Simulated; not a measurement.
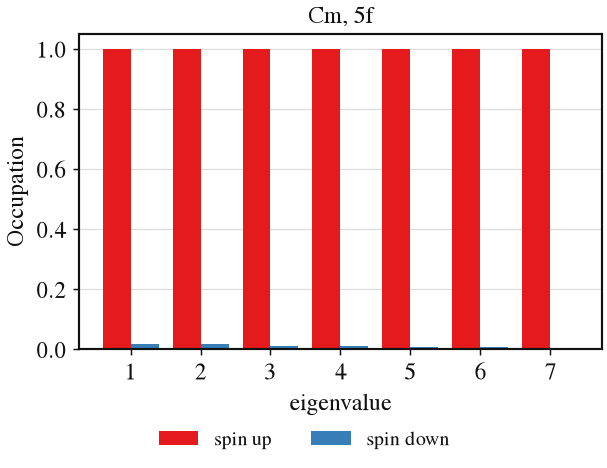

Eigenvalues of the local occupation matrix of the f shell (Löwdin-orthogonalised atomic projectors). System: a (100) slab cut from CmBi (Fm-3m), ended by CmBi planes, 8 atoms in the cell. DFT PBE+U, scalar-relativistic, plane waves, PAW, Ueff = 4 eV on Cm f, spin-polarised, 6×6×1 k mesh, 420 eV cutoff, Gaussian smearing of 0.1 eV.

Counting eigenvalues over 0.6 as filled, Cm has 7 filled f states (f⁷), 7 up and 0 down; the eigenvalues sum to 7.1.

The run may have settled in a state above the lowest, so this need not be the ground state. Spin-orbit coupling is left out, which matters for Cm and Bi.

Timing: the PBE+U single point behind this took 2.4 min on 4 threads of Intel Xeon Platinum 8259CL (Skylake/Cascade Lake). Shared host; development build.
